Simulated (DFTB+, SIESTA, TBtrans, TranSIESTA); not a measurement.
# 1,8-octanediamine between two C chains: electron transport

A study of how the conductance of 1,8-octanediamine between two C chains changes with the level of theory. The current runs along the third cell vector; the first and last atoms are layers of the leads.

Method: PBE, numerical atomic orbitals (DZP), PseudoDojo norm-conserving files converted to PSML; other levels are named step by step, in the first sound run; inputs show where later runs differ, in SIESTA 5.4.2, TranSIESTA 5.4.2, TBtrans 5.4.2, DFTB+ 25.1 with libNEGF and DFTB+ 25.1.

## Step 1: The structure

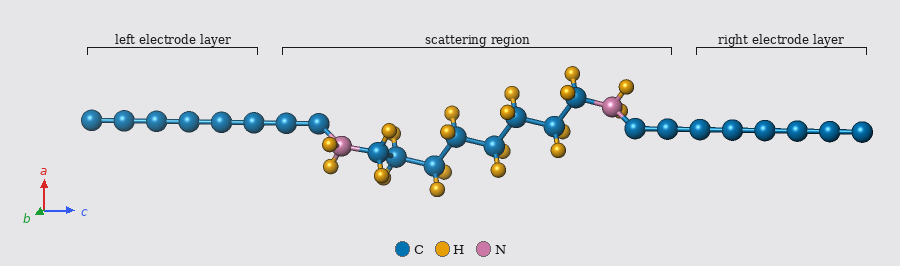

The starting structure, seen from the side, with the c axis across the page (carbon blue, hydrogen orange, nitrogen pink).

The cell holds 46 atoms: 24 C, 20 H and 2 N. Cell: a = 11.547 Å, b = 10.532 Å, c = 31.682 Å, α = 90.0°, β = 90.0°, γ = 90.0°. Regions: left electrode layer, 6 atoms (6 C); scattering region, 34 atoms (12 C, 20 H and 2 N); right electrode layer, 6 atoms (6 C). Vacuum lies along a and b. The structure's axis is c.

As a file:

```cif
data_structure
_symmetry_space_group_name_H-M 'P 1'
_symmetry_Int_Tables_number 1
_cell_length_a 11.5467
_cell_length_b 10.5316
_cell_length_c 31.6822
_cell_angle_alpha 90.000
_cell_angle_beta 90.000
_cell_angle_gamma 90.000
_cell_volume 3852.73
loop_
_atom_site_label
_atom_site_type_symbol
_atom_site_fract_x
_atom_site_fract_y
_atom_site_fract_z
_atom_site_occupancy
C1 C 0.50000 0.50000 0.02020 1
C2 C 0.50000 0.50000 0.06060 1
C3 C 0.50000 0.50000 0.10100 1
C4 C 0.50000 0.50000 0.14140 1
C5 C 0.50000 0.50000 0.18181 1
C6 C 0.50000 0.50000 0.22221 1
C7 C 0.50000 0.50000 0.26261 1
C8 C 0.50000 0.50000 0.30301 1
H9 H 0.35797 0.52358 0.31916 1
H10 H 0.44223 0.64648 0.32518 1
N11 N 0.42998 0.55490 0.33458 1
H12 H 0.31091 0.37862 0.37650 1
C13 C 0.40995 0.55186 0.38004 1
H14 H 0.45890 0.35462 0.38726 1
H15 H 0.33705 0.61414 0.38784 1
C16 C 0.38474 0.41612 0.39442 1
H17 H 0.48701 0.58906 0.39587 1
C18 C 0.35551 0.40631 0.44148 1
H19 H 0.32784 0.30860 0.44800 1
H20 H 0.28146 0.46781 0.44871 1
H21 H 0.53258 0.38141 0.46196 1
H22 H 0.48199 0.53916 0.46598 1
C23 C 0.45727 0.43959 0.47038 1
C24 C 0.42641 0.41781 0.51679 1
H25 H 0.40204 0.31817 0.52156 1
H26 H 0.35091 0.47575 0.52518 1
H27 H 0.60336 0.39330 0.53737 1
H28 H 0.55230 0.55090 0.54102 1
C29 C 0.52789 0.45127 0.54577 1
C30 C 0.49703 0.42956 0.59218 1
H31 H 0.47244 0.32989 0.59684 1
H32 H 0.42143 0.48753 0.60050 1
H33 H 0.67410 0.40468 0.61321 1
H34 H 0.62299 0.56274 0.61668 1
C35 C 0.59857 0.46310 0.62102 1
N36 N 0.56711 0.44266 0.66507 1
H37 H 0.54670 0.34953 0.66968 1
H38 H 0.63703 0.46076 0.68376 1
C39 C 0.50000 0.50000 0.69699 1
C40 C 0.50000 0.50000 0.73739 1
C41 C 0.50000 0.50000 0.77779 1
C42 C 0.50000 0.50000 0.81819 1
C43 C 0.50000 0.50000 0.85860 1
C44 C 0.50000 0.50000 0.89900 1
C45 C 0.50000 0.50000 0.93940 1
C46 C 0.50000 0.50000 0.97980 1
```

## Step 2: One principal layer of the lead

The half-infinite leads enter through self-energies, which come from the Hamiltonian of one bulk principal layer. This run also gives the lead's Fermi level, to which the junction is matched.

The input, ELEC.fdf:

```
SystemLabel ELEC
NumberOfAtoms 6
NumberOfSpecies 3
%block ChemicalSpeciesLabel
  1 6 C
  2 1 H
  3 7 N
%endblock ChemicalSpeciesLabel
LatticeConstant 1.0 Ang
%block LatticeVectors
  11.546740 0.000000 0.000000
  0.000000 10.531565 0.000000
  0.000000 0.000000 7.680000
%endblock LatticeVectors
AtomicCoordinatesFormat Ang
%block AtomicCoordinatesAndAtomicSpecies
  5.773370 5.265783 0.640000 1
  5.773370 5.265783 1.920000 1
  5.773370 5.265783 3.200000 1
  5.773370 5.265783 4.480000 1
  5.773370 5.265783 5.760000 1
  5.773370 5.265783 7.040000 1
%endblock AtomicCoordinatesAndAtomicSpecies
XC.Functional GGA
XC.Authors PBE
PAO.BasisSize DZP
PAO.EnergyShift 0.01 Ry
PAO.SplitNorm 0.15
Mesh.Cutoff 300 Ry
ElectronicTemperature 300 K
Spin non-polarized
MaxSCFIterations 200
SCF.MustConverge true
SCF.DM.Tolerance 0.0001
SCF.H.Tolerance 0.001 eV
SCF.Mixer.Method Pulay
SCF.Mixer.Weight 0.1
SCF.Mixer.History 10
WriteMullikenPop 1
%block kgrid.MonkhorstPack
  1 0 0 0.0
  0 1 0 0.0
  0 0 40 0.0
%endblock kgrid.MonkhorstPack
Diag.ParallelOverK true
TS.HS.Save true
```

Launch:

```bash
$ OMP_NUM_THREADS=1 siesta ELEC.fdf > dzp.lead.out
```

The program printed:

```text
[set-up: chosen lines alone; mixer, timer, moment and ruler lines and repeats of a warning are left out throughout]
                           *  WELCOME TO SIESTA  *
reinit: Reading from file ELEC.fdf
reinit: System Label: ELEC
%block PAO.Basis                 # Define Basis set
# WARNING: This information might be incomplete!
C                     2                    # Species label, number of l-shells
 n=2   0   2                         # n, l, Nzeta
   4.484      3.048
   1.000      1.000
 n=2   1   2 P   1                   # n, l, Nzeta, Polarization, NzetaPol
   5.436      3.692
   1.000      1.000
H                     1                    # Species label, number of l-shells
 n=1   0   2 P   1                   # n, l, Nzeta, Polarization, NzetaPol
   5.233      3.529
   1.000      1.000
N                     2                    # Species label, number of l-shells
 n=2   0   2                         # n, l, Nzeta
   3.944      2.617
   1.000      1.000
 n=2   1   2 P   1                   # n, l, Nzeta, Polarization, NzetaPol
   4.781      3.167
   1.000      1.000
%endblock PAO.Basis
siesta: System type = chain
initatomlists: Number of atoms, orbitals, and projectors:      6    78    48
redata: Spin configuration                          = none
redata: Mesh Cutoff                                 =   300.0000 Ry
redata: Max. number of SCF Iter                     =      200
Total number of electrons:    24.000000
siesta: k-grid: Number of k-points = 21
Attempting to read DM from file... Failed...
InitMesh: MESH = 128 x 120 x 90 = 1382400
InitMesh: Mesh cutoff (required, used) =   300.000   339.628 Ry
[...]
iscf     Eharris(eV)        E_KS(eV)     FreeEng(eV)     dDmax    Ef(eV) dHmax(eV)
   scf:    1     -981.217978     -973.692940     -973.696626  1.930651 -6.345012  3.841826
   scf:    2     -973.998083     -973.847568     -973.851252  0.010754 -6.100620  3.265150
   scf:    3     -974.535167     -974.262897     -974.266577  0.067545 -4.753617  0.082620
   scf:    4     -974.116681     -974.200865     -974.204548  0.031191 -5.412263  1.290482
   scf:    5     -974.304582     -974.263324     -974.267005  0.028326 -4.830608  0.020299
mix: Pulay -- inversion failed, > SVD [rank/size] 2 / 4
   scf:    6     -974.263345     -974.263337     -974.267018  0.000472 -4.820947  0.000450
   scf:    7     -974.263337     -974.263337     -974.267018  0.000014 -4.820990  0.000466
SCF Convergence by DM+H criterion
max |DM_out - DM_in|         :     0.0000138583
max |H_out - H_in|      (eV) :     0.0004659125
SCF cycle converged after 7 iterations
[...]
siesta: E_KS(eV) =             -974.2633
[...]
Max    0.000000    constrained
[...]
siesta: Final energy (eV):
siesta:  Band Struct. =    -314.263028
siesta:       Kinetic =     656.701031
siesta:       Hartree =    1494.563093
siesta:         Edftu =       0.000000
siesta:       Eso     =       0.000000
siesta:    Ext. field =       0.000000
siesta:         Exch. =    -314.770978
siesta:         Corr. =     -28.551306
siesta:     Bulk bias =       0.000000
siesta:   Exch.-corr. =    -343.322284
siesta:  Ion-electron =   -3586.532048
siesta:       Ion-ion =     804.326871
siesta:       Ekinion =       0.000000
siesta: D3 dispersion =       0.000000
siesta:         Total =    -974.263337
siesta:         Fermi =      -4.820990
[...]
WARNING: BASIS_ENTHALPY and BASIS_HARRIS_ENTHALPY files are deprecated. They will be removed in future releases.
[...]
Mulliken Atomic Populations:
Atom #   charge [q] valence [e]  Species
     1    -0.000000    4.000000  C
     2     0.000000    4.000000  C
     3    -0.000000    4.000000  C
     4     0.000000    4.000000  C
     5    -0.000000    4.000000  C
     6     0.000000    4.000000  C
--------------------
 Total     0.000000
[...]
InitMesh               1       0.029       0.029     0.25
[...]
Job completed
Job completed
```

Run time: 12 s. Hardware: 1 MPI rank of Intel Xeon Platinum 8559C (Emerald Rapids), shared host; peak memory 0.35 GiB.

This step gave:

```
free energy                                    : -974.2670 eV
Fermi energy                                   : -4.821 eV
orbitals                                       : 78
largest coupling past the next principal layer : 0 eV
```

SIESTA lists orbital radii in bohr. The longest on the lead's atoms, 5.44 bohr, is 2.88 Å, so two such orbitals overlap up to 5.75 Å; the nearest atoms of layers two apart are 8.96 Å apart. The projectors of the pseudopotentials let the Hamiltonian reach a little farther than the overlap.

A principal layer may touch only the next one. The stored Hamiltonian has no element past the next layer.

(Continued in part 2 of 4.)

[Logs are printed without paths, hosts, clocks, repeated set-up lines and the standing remarks that a program may print on its own settings, such as how far it seeks lower states.]

[Hosts, paths, dates, database ids (printed as entryN), source tags and the programs' standing remarks are cut or masked in the printed files.]

[The hand estimate by Mott's formula is printed only where it lies within 25 % of the full integral.]
